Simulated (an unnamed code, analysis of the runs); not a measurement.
# linear Re chain: one bond drawn out, part 4 of 4

How fast does the current decay across a gap in a linear Re chain?

unnamed code; DFT PBEsol, plane waves, PAW; relaxation of a chain's period (the session's first sound run).

So far, conductance of the junction (G₀): step 4 (transmission between the leads, stretch of the bond -0.2 Å …) 5.69; step 7 (stretch of the bond 0.7 Å) 2.99; step 8 (stretch of the bond 1.2 Å) 1.44; step 9 (stretch of the bond 1.8 Å) 0.728; step 11 (stretch of the bond 2.5 Å) 0.269.

### 12. The open system, stretch of the bond 3.3 Å, k-mesh 1×1×4

Level of this step: DFT PBEsol, plane waves, PAW; transmission of a junction in a chain (unnamed code).

The bond is now opened by 3.3 Å, the other bonds kept.

The cell differs from the one that the last finished run ended in (c 29.230 → 30.030 Å).

Contents of input.yaml:

```yaml
crystal:
  lattice:
    - [7.5, 0.0, 0.0]
    - [0.0, 7.5, 0.0]
    - [0.0, 0.0, 30.0299144808]
  atoms:
    - { symbol: Re, position: [0.5, 0.5, 0.0] }
    - { symbol: Re, position: [0.5, 0.5, 0.074175798] }
    - { symbol: Re, position: [0.5, 0.5, 0.148351596] }
    - { symbol: Re, position: [0.5, 0.5, 0.222527394] }
    - { symbol: Re, position: [0.5, 0.5, 0.296703192] }
    - { symbol: Re, position: [0.5, 0.5, 0.37087899] }
    - { symbol: Re, position: [0.5, 0.5, 0.554945211] }
    - { symbol: Re, position: [0.5, 0.5, 0.62912101] }
    - { symbol: Re, position: [0.5, 0.5, 0.703296808] }
    - { symbol: Re, position: [0.5, 0.5, 0.777472606] }
    - { symbol: Re, position: [0.5, 0.5, 0.851648404] }
    - { symbol: Re, position: [0.5, 0.5, 0.925824202] }
kpoints:
  mp_grid: { grid: [1, 1, 4] }
scf:
  occupations: { method: fermi_dirac, width: 0.05 }
hamiltonian:
  xc: pbesol
output:
  transmission:
    e_range: [-2, 2]
    de: 0.035
    kmesh: [1, 1]
    reduced_basis: true
    leads: [[11, 0]]
  dos: { projected: true, e_range: [-4, 3] }
  write_potential: true
  write_density: true
  volumetric_format: npy
```

Launch:

```
$ dft run input.yaml --threads 4 --pin off --max-ram 8192MiB --backend cpu --events-out ev --progress --plain --runs-dir out
```

Numbers of over 12 decimals in the logs are rounded to 6 here.

What it wrote:

```text
[...]
Crystal: 12 atoms, lattice volume = 1689.183 Å³
Basis set: ecut = 420 eV, 33037 PW (Γ)
Bands: 108, of which v1, the nominal top of the filled ones, is band 90 counted from 1 (89 counted from 0)
Symmetry: 16 space group operations
[...]
k-points: 3 of 4
[...]
basis      : 497 plane waves across, 38 finite elements along
  points     : 1, standing for a mesh of 1 x 1
[...]
filled         : 23.4 meV over the level at which it is neutral
    channels       : 6.000000e0 a spin
[...]
junction   : crystal 0 to crystal 0, -0.42 to 27.39 Å
    transmission   : 5.752564e-2 a spin
[...]
conductance    : 7.9431e12 S/m² at 300 K (7.9452e12 on every other energy)
[...]
resistance     : 1.2469e-1 Ω µm² beyond half of each lead's own
[key lines of the parts left out:]
SCF converged after 13 iterations
Free energy (F): -128774.646375 eV
Fermi energy:    -1.910774 eV
```

Run time: 47 s. Hardware: 4 threads of Arm Neoverse V2, shared host; peak memory 2.7 GiB.

The transmission, one spin by energy, zero at the Fermi level:

| energy (eV) | transmission, one spin |
| --- | --- |
| -2.0000 | 0.00764 |
| -1.7550 | 0.0116 |
| -1.5100 | 0.0165 |
| -1.2650 | 0.0227 |
| -0.9850 | 0.0314 |
| -0.7400 | 0.0391 |
| -0.4950 | 0.0460 |
| -0.2500 | 0.0519 |
| -0.0050 | 0.0575 |
| 0.2400 | 0.0641 |
| 0.4850 | 0.0732 |
| 0.7650 | 0.0882 |
| 1.0100 | 0.105 |
| 1.2550 | 0.124 |
| 1.5000 | 0.141 |
| 1.7450 | 0.156 |
| 1.8500 | 0.159 |

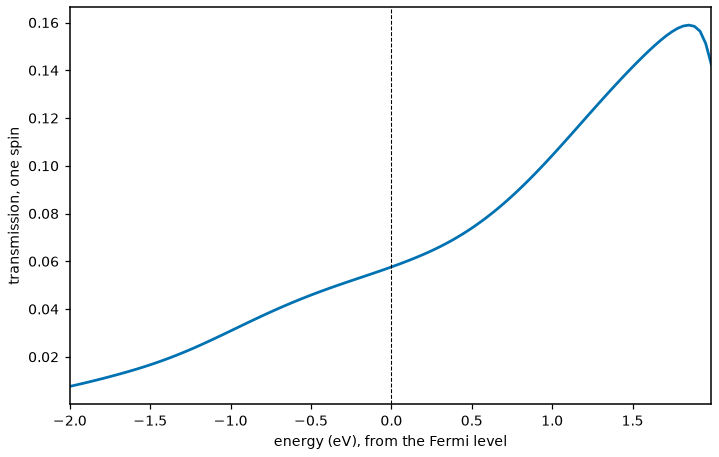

Transmission, one spin against energy.

The conductance is 0.0577 G₀, with 6 channels a spin open in the lead. The conductance is 0.21 times that of the last run that gave one. The lead's Hamiltonian steps by 6.2 meV, which the program lets pass, though it counts in the error estimate.

### 13. Transmission, stretch of the bond 4.2 Å, k-mesh 1×1×4

The bond is now opened by 4.2 Å, the other bonds kept.

The cell differs from the one that the last finished run ended in (c 30.030 → 30.930 Å).

input.yaml, the sections that differ from step 12:

```yaml
crystal:
  lattice:
    - [7.5, 0.0, 0.0]
    - [0.0, 7.5, 0.0]
    - [0.0, 0.0, 30.9299144808]
  atoms:
    - { symbol: Re, position: [0.5, 0.5, 0.0] }
    - { symbol: Re, position: [0.5, 0.5, 0.072017427] }
    - { symbol: Re, position: [0.5, 0.5, 0.144034855] }
    - { symbol: Re, position: [0.5, 0.5, 0.216052282] }
    - { symbol: Re, position: [0.5, 0.5, 0.28806971] }
    - { symbol: Re, position: [0.5, 0.5, 0.360087137] }
    - { symbol: Re, position: [0.5, 0.5, 0.567895435] }
    - { symbol: Re, position: [0.5, 0.5, 0.639912863] }
    - { symbol: Re, position: [0.5, 0.5, 0.71193029] }
    - { symbol: Re, position: [0.5, 0.5, 0.783947718] }
    - { symbol: Re, position: [0.5, 0.5, 0.855965145] }
    - { symbol: Re, position: [0.5, 0.5, 0.927982573] }
# kpoints, scf, hamiltonian, output: as in step 12
```

What it wrote:

```text
[...]
Crystal: 12 atoms, lattice volume = 1739.808 Å³
Basis set: ecut = 420 eV, 34079 PW (Γ)
Bands: 108, of which v1, the nominal top of the filled ones, is band 90 counted from 1 (89 counted from 0)
Symmetry: 16 space group operations
[...]
k-points: 3 of 4
[...]
basis      : 497 plane waves across, 39 finite elements along
  points     : 1, standing for a mesh of 1 x 1
[...]
filled         : 23.1 meV over the level at which it is neutral
    channels       : 6.000000e0 a spin
[...]
junction   : crystal 0 to crystal 0, -0.42 to 28.29 Å
    transmission   : 8.738809e-3 a spin
[...]
conductance    : 1.2083e12 S/m² at 300 K (1.2088e12 on every other energy)
[...]
resistance     : 8.2639e-1 Ω µm² beyond half of each lead's own
[key lines of the parts left out:]
SCF converged after 13 iterations
Free energy (F): -128774.635753 eV
Fermi energy:    -1.975939 eV
```

It took 49 s on 4 threads; peak memory 2.7 GiB; 3 min of CPU time.

The conductance is 0.00877 G₀, with 6 channels a spin open in the lead. The conductance is 0.15 times that of the last run that gave one. The lead's Hamiltonian steps by 6.3 meV, which the program lets pass, though it counts in the error estimate.

### 14. The series together

Times are for 4 threads of Arm Neoverse V2, shared host. Results by setting:

| no. | stretch of the bond (Å) | conductance at 300 K (G₀) | time | memory (GiB) |
| --- | --- | --- | --- | --- |
| 1 | -0.2 | 5.688 | 34 s | 2.4 |
| 2 | 0.3 | 5.193 | 34 s | 2.4 |
| 3 | 0.7 | 2.994 | 35 s | 2.5 |
| 4 | 1.2 | 1.436 | 34 s | 2.5 |
| 5 | 1.8 | 0.7276 | 43 s | 2.5 |
| 6 | 2.5 | 0.2687 | 44 s | 2.6 |
| 7 | 3.3 | 0.05767 | 47 s | 2.7 |
| 8 | 4.2 | 0.008772 | 49 s | 2.7 |

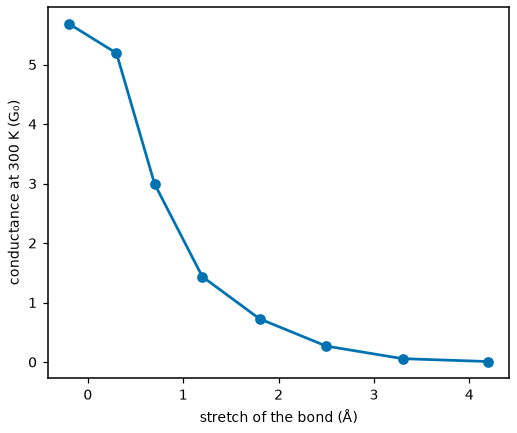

The series as plots.

The runs together. The transmission by energy, zero at the Fermi level:

| energy (eV) | -0.2 | 0.3 | 1.2 | 1.8 | 3.3 | 4.2 |
| --- | --- | --- | --- | --- | --- | --- |
| -2.0000 | 3.40 | 2.75 | 0.778 | 0.281 | 0.00764 | 7.4e-4 |
| -1.7550 | 3.52 | 2.94 | 0.878 | 0.365 | 0.0116 | 0.00119 |
| -1.5100 | 3.59 | 3.06 | 0.952 | 0.440 | 0.0165 | 0.00177 |
| -1.2650 | 3.65 | 3.17 | 1.02 | 0.515 | 0.0227 | 0.00257 |
| -0.9850 | 4.84 | 4.14 | 1.14 | 0.598 | 0.0314 | 0.00380 |
| -0.7400 | 5.11 | 4.46 | 1.21 | 0.652 | 0.0391 | 0.00503 |
| -0.4950 | 5.26 | 4.53 | 1.25 | 0.682 | 0.0460 | 0.00626 |
| -0.2500 | 5.52 | 4.85 | 1.32 | 0.702 | 0.0519 | 0.00747 |
| -0.0050 | 5.69 | 5.20 | 1.44 | 0.727 | 0.0575 | 0.00874 |
| 0.1350 | 5.71 | 5.25 | 1.47 | 0.740 | 0.0611 | 0.00957 |
| 0.2400 | 5.70 | 5.21 | 1.44 | 0.744 | 0.0641 | 0.0103 |
| 0.4850 | 5.62 | 4.99 | 1.38 | 0.760 | 0.0732 | 0.0125 |
| 0.7650 | 5.49 | 4.69 | 1.37 | 0.793 | 0.0882 | 0.0162 |
| 1.0100 | 5.06 | 4.09 | 1.36 | 0.824 | 0.105 | 0.0207 |
| 1.2550 | 3.73 | 3.45 | 1.37 | 0.852 | 0.124 | 0.0263 |
| 1.5000 | 3.69 | 3.39 | 1.40 | 0.875 | 0.141 | 0.0325 |
| 1.7450 | 3.58 | 3.29 | 1.42 | 0.890 | 0.156 | 0.0385 |
| 1.7800 | 3.56 | 3.26 | 1.43 | 0.890 | 0.158 | 0.0393 |

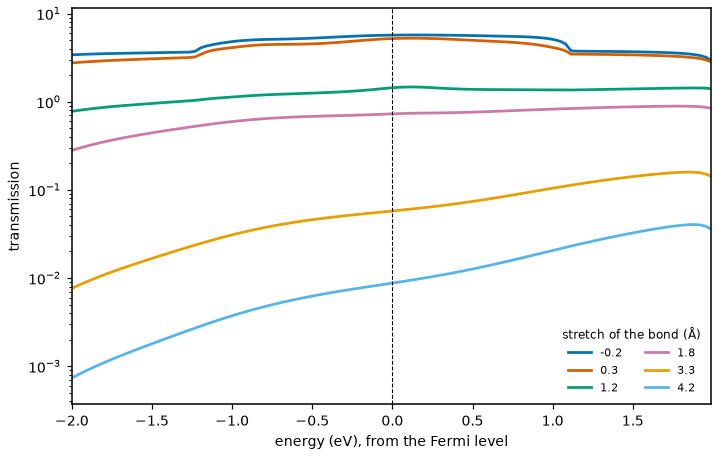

Transmission, plotted against energy.

### 15. Fit

This step: exponential fit of the tunnelling conductance (analysis of the runs above).

A straight line through the logarithm tests for exponential decay.

Table of conductance of the junction by stretch of one bond:

| stretch of one bond (Å) | conductance of the junction (G₀) |
| --- | --- |
| 1.800 | 0.728 |
| 2.500 | 0.269 |
| 3.300 | 0.0577 |
| 4.200 | 0.00877 |

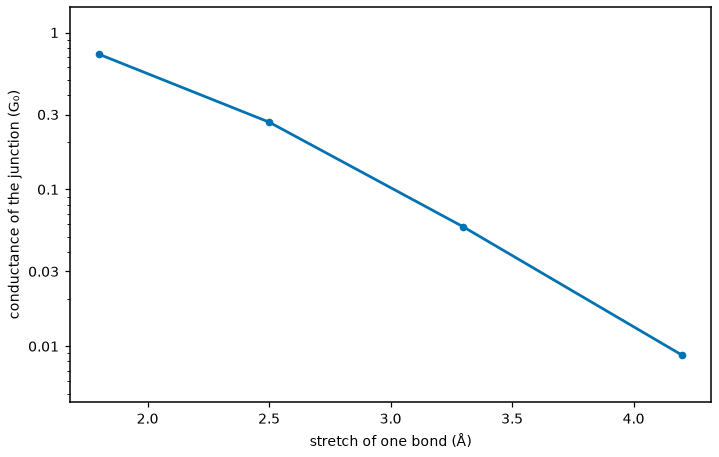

Conductance of the junction against stretch of one bond.

Least-squares line through the logarithm of the conductance of the junction (ln values against stretch of one bond). The fit:

| slope | intercept | r.m.s. residual | points |
| --- | --- | --- | --- |
| -1.857 | 3.173 | 0.131 | 4 |

By hand, from the two widest gaps: β = ln(0.0577 / 0.00877) / 0.9 Å = 2.09 per Å. With G ∝ exp(−2κd), κ = 1.046 Å⁻¹, and a flat barrier of ħ²κ²/2m = 3.81 eV·Å² × κ² = 4.17 eV would give it.

### 16. A repeat with changed settings: hamiltonian.dispersion = "d4"

This step: DFT PBEsol, plane waves, PAW; transmission of a junction in a chain; changed: hamiltonian.dispersion = "d4" (unnamed code).

The atoms of the transmission run (1.2 Å) are kept and the input is varied, to see whether the result depends on it.

input.yaml, the sections that differ from step 13:

```yaml
crystal:
  lattice:
    - [7.5, 0.0, 0.0]
    - [0.0, 7.5, 0.0]
    - [0.0, 0.0, 27.9299144808]
  atoms:
    - { symbol: Re, position: [0.5, 0.5, 0.0] }
    - { symbol: Re, position: [0.5, 0.5, 0.079752943] }
    - { symbol: Re, position: [0.5, 0.5, 0.159505886] }
    - { symbol: Re, position: [0.5, 0.5, 0.239258829] }
    - { symbol: Re, position: [0.5, 0.5, 0.319011771] }
    - { symbol: Re, position: [0.5, 0.5, 0.398764714] }
    - { symbol: Re, position: [0.5, 0.5, 0.521482343] }
    - { symbol: Re, position: [0.5, 0.5, 0.601235286] }
    - { symbol: Re, position: [0.5, 0.5, 0.680988229] }
    - { symbol: Re, position: [0.5, 0.5, 0.760741171] }
    - { symbol: Re, position: [0.5, 0.5, 0.840494114] }
    - { symbol: Re, position: [0.5, 0.5, 0.920247057] }
kpoints:
  mp_grid: { grid: [1, 1, 5] }
hamiltonian:
  xc: pbesol
  dispersion: d4
# scf, output: as in step 13
```

What it wrote:

```text
[...]
Crystal: 12 atoms, lattice volume = 1571.058 Å³
Basis set: ecut = 420 eV, 30733 PW (Γ)
Bands: 108, of which v1, the nominal top of the filled ones, is band 90 counted from 1 (89 counted from 0)
Symmetry: 16 space group operations
[...]
k-points: 3 of 5
[...]
SCF iter   1: F=—  HF=-128776.240523 eV  |F-HF|=—  |Δ(HF+E_count)|=         —  Δρ=1.27e-2  dr2=8.25e0  ethr=1.77e-3  ⟨swp⟩=7.3  Hψ=1319  notcnv=0
[...]
SCF iter  11: F=-128776.205055 eV  HF=-128776.205055 eV  |F-HF|=1.78e-8  |Δ(HF+E_count)|=   2.28e-7  Δρ=1.38e-6  dr2=8.56e-8  ethr=5.56e-11  ⟨swp⟩=5.3  Hψ=862  notcnv=0
SCF 1 converged in 11 iterations: F = -128776.205055 eV  dr2 = 8.56e-8
[...]
transmission: 35 of 210 steps passed
transmission: 70 of 210 steps passed
[...]
transmission: 210 of 210 steps passed
[...]
SCF converged after 11 iterations
Free energy (F): -128776.205055 eV
[...]
Internal energy: -128775.911179 eV  (E = F + TS)
E sigma→0 (E₀):  -128776.058117 eV
Entropy (-TS):   -0.293875 eV (-24.490 meV/atom)
Fermi energy:    -1.756028 eV
[...]
--- Band table (eV) ---
  k-point 0: bands = [... 86 lower, -2.0390, -1.8106, -1.8019, -1.7931, -1.7298, -1.6212, -1.6212, -1.5180, ... 14 higher]
  k-point 1: bands = [... 86 lower, -2.0501, -1.8509, -1.7950, -1.7871, -1.6918, -1.6918, -1.5342, -1.5284, ... 14 higher]
  k-point 2: bands = [... 86 lower, -2.0672, -1.9293, -1.8006, -1.8006, -1.7689, -1.7621, -1.5611, -1.5542, ... 14 higher]
--- Transmission ---
  basis      : 497 plane waves across, 35 finite elements along
  points     : 1, standing for a mesh of 1 x 1
[...]
filled         : 12.9 meV over the level at which it is neutral
    channels       : 6.000000e0 a spin
[...]
junction   : crystal 0 to crystal 0, -0.42 to 25.29 Å
    transmission   : 1.436401e0 a spin
[...]
conductance    : 1.9782e14 S/m² at 300 K (1.9784e14 on every other energy)
[...]
resistance     : 3.8451e-3 Ω µm² beyond half of each lead's own
```

Run time: 34 s. Hardware: 4 threads; peak memory 2.5 GiB; 2.1 min of CPU time.

This step gave:

| Property | Result |
| --- | --- |
| energy at zero smearing | -128776.0581 eV |
| transmission at the energy nearest the Fermi level, one spin | 1.436 |
| step of the lead's Hamiltonian | 14.8 meV |
| conductance of the junction | 1.436 G₀ |

Transmission, one spin against energy, zero at the Fermi level:

| energy (eV) | transmission, one spin |
| --- | --- |
| -2.0000 | 0.778 |
| -1.7550 | 0.878 |
| -1.5100 | 0.952 |
| -1.2650 | 1.02 |
| -0.9850 | 1.14 |
| -0.7400 | 1.21 |
| -0.4950 | 1.25 |
| -0.2500 | 1.32 |
| -0.0050 | 1.44 |
| 0.1350 | 1.47 |
| 0.2400 | 1.44 |
| 0.4850 | 1.38 |
| 0.7650 | 1.37 |
| 1.0100 | 1.36 |
| 1.2550 | 1.37 |
| 1.5000 | 1.40 |
| 1.7450 | 1.42 |
| 1.8850 | 1.43 |

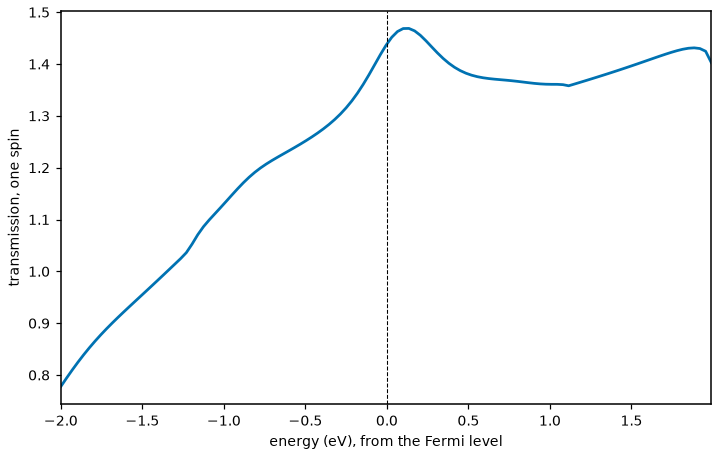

Transmission, one spin against energy.

It took 34 s against 34 s for the run it varies, and the conductance is 1.44 G₀ against 1.44 G₀.

The transmission at the energy nearest the Fermi level, one spin, channels at the energy nearest the Fermi level, one spin, step of the lead's Hamiltonian and conductance of the lead as this run defines it stay within 0.2 % plus 0.001 of the run it varies.

### 17. Results

- conductance, bond stretched by -0.2 Å: 5.69 G₀
- conductance, bond stretched by 0.3 Å: 5.19 G₀
- conductance, bond stretched by 0.7 Å: 2.99 G₀
- conductance, bond stretched by 1.2 Å: 1.44 G₀
- conductance, bond stretched by 1.8 Å: 0.728 G₀
- conductance, bond stretched by 2.5 Å: 0.269 G₀
- conductance, bond stretched by 3.3 Å: 0.0577 G₀
- conductance, bond stretched by 4.2 Å: 0.00877 G₀
- mean slope of −ln G over the 4 widest gaps: 1.86 per Å, one decade in 1.24 Å

In words: The conductance falls from 5.69 G₀ to 0.00877 G₀ as the bond goes from -0.2 to 4.2 Å of stretch. The fit over the 4 widest gaps begins near contact or bends, so its slope of 1.86 per Å is a mean and no vacuum decay constant. The other bonds were kept at the relaxed length, so the jump to contact of a real chain is absent. Transport is coherent and elastic here: the atoms are frozen, so scattering by vibrations plays no part. Spin-orbit coupling is left out, which matters for the bands of heavy atoms. A junction with open d shells ran without spin, and none was tried there; atoms at the junction may want a moment. The lead's cell of one atom keeps the chain straight and evenly spaced; a zigzag or dimerised form may lie lower.

[Logs are printed without paths, hosts, clocks, repeated set-up lines and the standing remarks that a program may print on its own settings, such as how far it seeks lower states.]

[Hosts, paths, dates, database ids (printed as entryN), source tags and the programs' standing remarks are cut or masked in the printed files.]
